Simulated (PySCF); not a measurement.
# C₄H₅F₃O: NMR shielding calculation

System: C₄H₅F₃O.
Method: GIAO PBE0/pcSseg-1 NMR shielding, non-relativistic, IEF-PCM methanol (PySCF 2.14.0).

The geometry comes from this level: PBE0-D3(BJ)/def2-SVP. Figures and captions count atoms from 1; the log counts them from 0 in places.

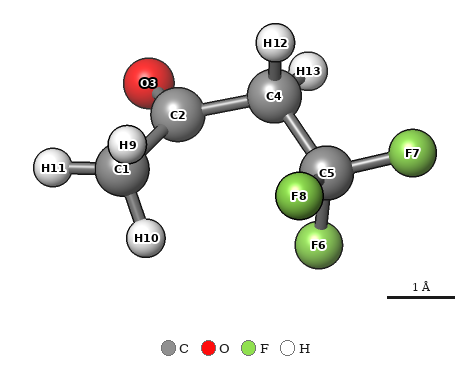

The structure as given in the input (ball-and-stick view, seen at a tilt; atoms are numbered from 1 in the order of the input). Bond lengths as drawn: C–C 1.50 to 1.53 Å, C–F 1.33 to 1.34 Å, C–H 1.10 Å and C–O 1.20 Å.

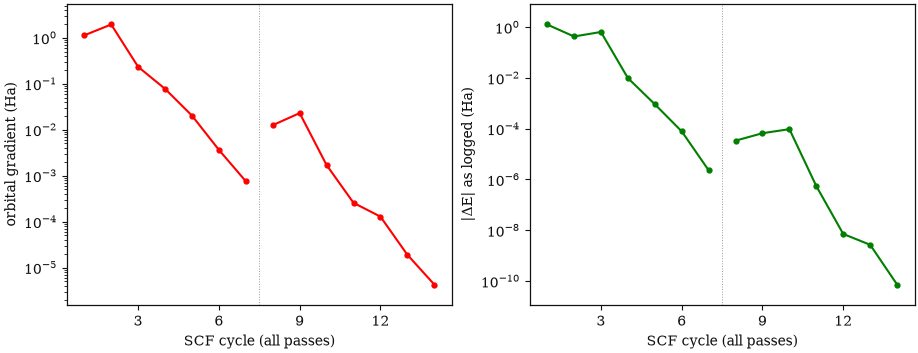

Convergence of the self-consistent field: orbital gradient and size of the energy change against the SCF cycle. The dotted line marks the change from a coarse to the final integration grid. The first 7 cycles use a coarse grid, the final grid takes over at cycle 8, and the field converges after 14 cycles in all.

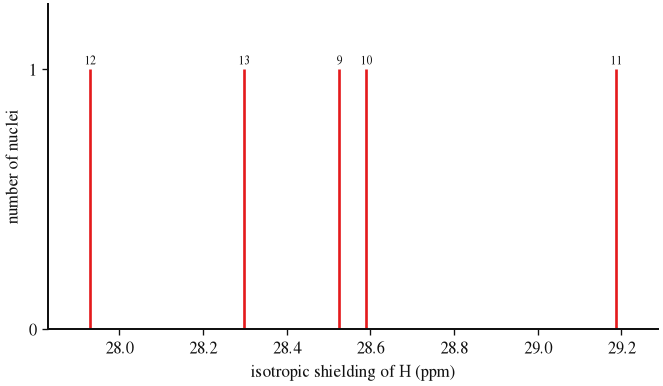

Isotropic shieldings of the hydrogen nuclei in this fixed geometry, labelled by atom number; shielding grows to the right, so chemical shift grows to the left. The least shielded is H12 (27.9 ppm), the most shielded H11 (29.2 ppm).

The input and output of the run follow.

### The input
```
{"job": {"xc": "PBE0", "basis": "pcSseg-1", "solvent": "methanol", "kind": "nmr", "pop": false}, "charge": 0, "multiplicity": 1}
C      1.561470     0.184754    -0.605809
C      0.810187    -0.718467     0.332211
O      1.259642    -1.766877     0.719921
C     -0.555167    -0.264004     0.842856
C     -1.483394     0.349183    -0.173775
F     -1.584587    -0.413395    -1.268824
F     -2.709704     0.497929     0.329387
F     -1.068191     1.558700    -0.571541
H      1.599522     1.215442    -0.222590
H      1.043364     0.226904    -1.576637
H      2.573947    -0.211281    -0.750139
H     -0.402567     0.480170     1.641494
H     -1.048911    -1.138572     1.285720
```

The first line tells a small driver script what to run in PySCF; the rest is the geometry in Å.

Launch command:
```bash
OMP_NUM_THREADS=1 python <driver script> task.json out
```

### Log
```
coarse grid: 11792 points
cycle   1  E = -529.3194916384  dE =  1.264e+00  |g| = 1.127e+00  |ddm| = 3.110e+00
cycle   2  E = -528.8929804601  dE =  4.265e-01  |g| = 1.938e+00  |ddm| = 2.164e+00
cycle   3  E = -529.5338793824  dE = -6.409e-01  |g| = 2.326e-01  |ddm| = 1.646e+00
cycle   4  E = -529.5437118877  dE = -9.833e-03  |g| = 7.714e-02  |ddm| = 1.859e-01
cycle   5  E = -529.5446268727  dE = -9.150e-04  |g| = 2.018e-02  |ddm| = 5.516e-02
cycle   6  E = -529.5447048794  dE = -7.801e-05  |g| = 3.631e-03  |ddm| = 1.454e-02
cycle   7  E = -529.5447071762  dE = -2.297e-06  |g| = 7.529e-04  |ddm| = 2.614e-03
final grid: 117712 points
cycle   8  E = -529.6217161590  dE = -3.361e-05  |g| = 1.251e-02  |ddm| = 2.551e-02
cycle   9  E = -529.6216501627  dE =  6.600e-05  |g| = 2.288e-02  |ddm| = 2.338e-02
cycle  10  E = -529.6217454547  dE = -9.529e-05  |g| = 1.696e-03  |ddm| = 1.570e-02
cycle  11  E = -529.6217459984  dE = -5.437e-07  |g| = 2.554e-04  |ddm| = 1.144e-03
cycle  12  E = -529.6217460055  dE = -7.089e-09  |g| = 1.281e-04  |ddm| = 2.023e-04
cycle  13  E = -529.6217460081  dE = -2.653e-09  |g| = 1.897e-05  |ddm| = 7.614e-05
cycle  14  E = -529.6217460082  dE = -7.230e-11  |g| = 4.269e-06  |ddm| = 1.575e-05
converged SCF energy = -529.6217460082

GIAO shielding tensors (ppm)
atom      isotropic    diamagn.    paramagn.     s11        s22        s33       span
  0 C      152.634     252.617     -99.983    130.803    139.287    187.811     57.009
  1 C      -24.650     248.907    -273.557   -113.669    -61.689    101.408    215.077
  2 O     -329.155     399.949    -729.104   -886.159   -404.625    303.319   1189.477
  3 C      132.761     254.281    -121.520    113.113    128.049    157.123     44.010
  4 C       53.957     242.998    -189.041     52.331     53.728     55.811      3.480
  5 F      258.310     475.944    -217.634    173.758    259.981    341.192    167.434
  6 F      252.347     470.754    -218.406    173.120    247.648    336.273    163.153
  7 F      253.288     476.102    -222.814    168.611    258.616    332.638    164.027
  8 H       28.525      29.659      -1.133     24.850     29.093     31.633      6.783
  9 H       28.590      29.874      -1.284     24.735     30.029     31.006      6.271
 10 H       29.187      28.372       0.814     25.769     27.257     34.534      8.765
 11 H       27.930      29.172      -1.241     25.904     26.591     31.297      5.393
 12 H       28.298      30.010      -1.711     24.528     28.455     31.912      7.384
```

### Summary

```tsv
quantity	value
outcome	converged
total energy	−529.621746 hartree
HOMO	−7.76 eV
LUMO	−0.75 eV
dipole moment	2.32 D
isotropic shielding, C	−24.6 to 152.6 ppm
isotropic shielding, O	−329.2 ppm
isotropic shielding, F	252.3 to 258.3 ppm
isotropic shielding, H	27.9 to 29.2 ppm
hardware	1 CPU thread, shared host
wall time	15 s
peak memory	0.98 GiB
```

Hardware: one thread of Arm Neoverse V1. The machine was shared with other jobs.
